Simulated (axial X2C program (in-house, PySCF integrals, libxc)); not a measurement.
**Run report: RfMg, relativistic diatomic calculation**

- system: RfMg, single determinant with M_S = 1 and |Λ| = 0.
- method: PBE0, spin-free X2C-1e, Rf dyall-cv3z, Mg dyall-cv3z (cores contracted) (axial X2C program (in-house, PySCF integrals, libxc))

### The input
```
{"zs": [104, 12], "q": 0, "bas": ["dyall-cv3z", "dyall-cv3z"], "levels": ["PBE0", "HF", "BHandHLYP"], "cc": true, "r0": 2.96, "thr": -1.0, "nmax": 90, "npts": 10, "nst": 2, "ntry": 6}
```

The line is the task of a batch: nuclear charges, charge, bases, the levels to run, a first guess of the distance and further settings. This report covers PBE0 without spin-orbit coupling. The log is that of the reference distance 3.13 Å, started from orbitals converged before.

Hardware: 1 thread of Arm Neoverse V2, 24 GiB of memory available, shared host.

The run was one of a batch that the task file lists, launched with:
```bash
python <driver script> task.json out
```

### Output
```
spin-free X2C-1e  PBE0
basis functions 306  fitting functions 1271  grid points 5084
iter        total energy     max residual
   1     -38729.600011711     5.12e-06
   2     -38729.600011717     4.99e-06
   3     -38729.600011719     2.88e-06
converged
one-electron -52769.62823150  Coulomb 14462.04689893  exact exchange -155.32578343  xc functional -477.68751528  nuclear repulsion 210.99461956
```

### The points of the curve

| R (Å) | E (hartree) | dipole (D; origin at the first atom, positive when the second is positive) | highest filled (eV) | lowest empty (eV) |
| --- | --- | --- | --- | --- |
| 2.942 | −38729.599841 | −1.17 | −4.15 | −1.61 |
| 3.036 | −38729.600283 | −1.11 | −4.09 | −1.58 |
| 3.130 | −38729.600012 | −1.04 | −4.04 | −1.55 |
| 3.240 | −38729.599072 | −0.97 | −3.98 | −1.53 |
| 3.349 | −38729.597703 | −0.89 | −3.93 | −1.51 |

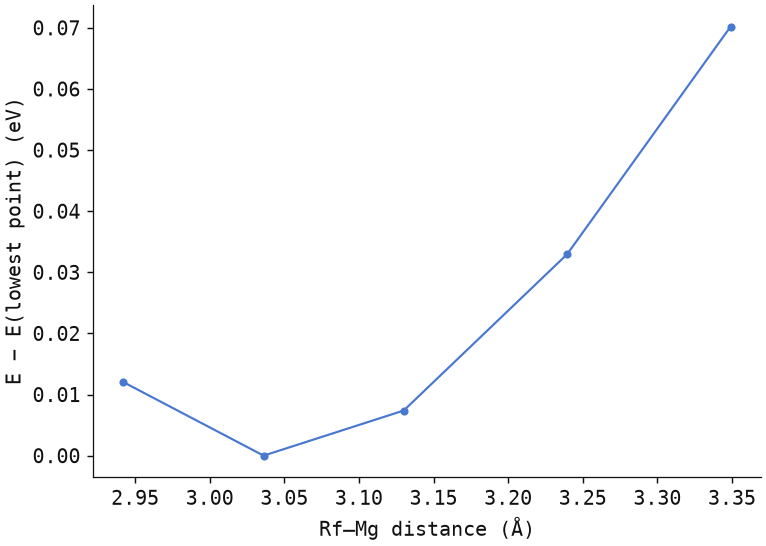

Fig. 1: Energy at 5 bond lengths, for one set of occupations held fixed; the line joins the points. A polynomial of degree 3 through 5 points gives rₑ = 3.042 Å, ωₑ = 162.7 cm⁻¹ and Bₑ = 0.08277 cm⁻¹. The minimum lies 0.56 eV below Rf + Mg, each computed as one determinant at the same level.

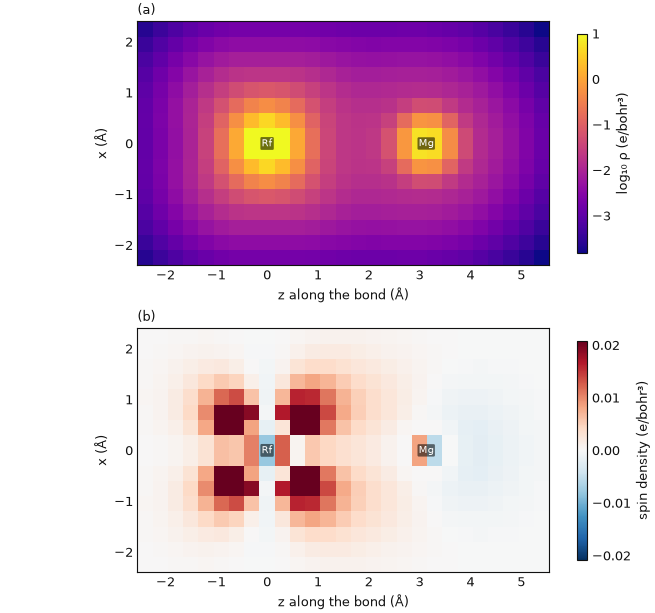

Fig. 2: (a) electron density on a logarithmic scale; (b) spin density, in a plane that holds the axis, at 3.13 Å, on points 0.3 Å apart (one half computed, the other mirrored); the structure near the nuclei is finer than these points.

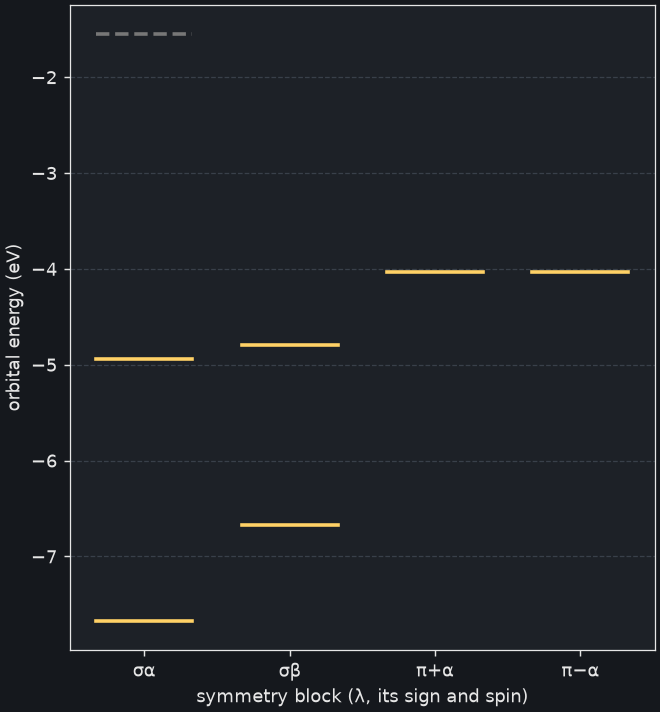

Fig. 3: Orbital energies near the frontier at 3.13 Å, filled (solid) and empty (dashed); a label such as π−α means λ = −1 and α spin. The highest filled orbital (π+α; 87 % Rf d, 9 % Mg p) lies at −4.04 eV, the lowest empty one (σα; 59 % Rf d, 23 % Mg p) at −1.55 eV.

### Results in brief

- outcome: converged
- bond length rₑ: 3.042 Å
- ωₑ: 162.7 cm⁻¹
- energy at the minimum: −38729.60028 hartree
- depth below the fragments: 0.56 eV
- largest ⟨S²⟩ along the curve: 2.04
- wall time: 6.1 s

### Notes

Caveats: 5 of the 10 points asked for were kept.
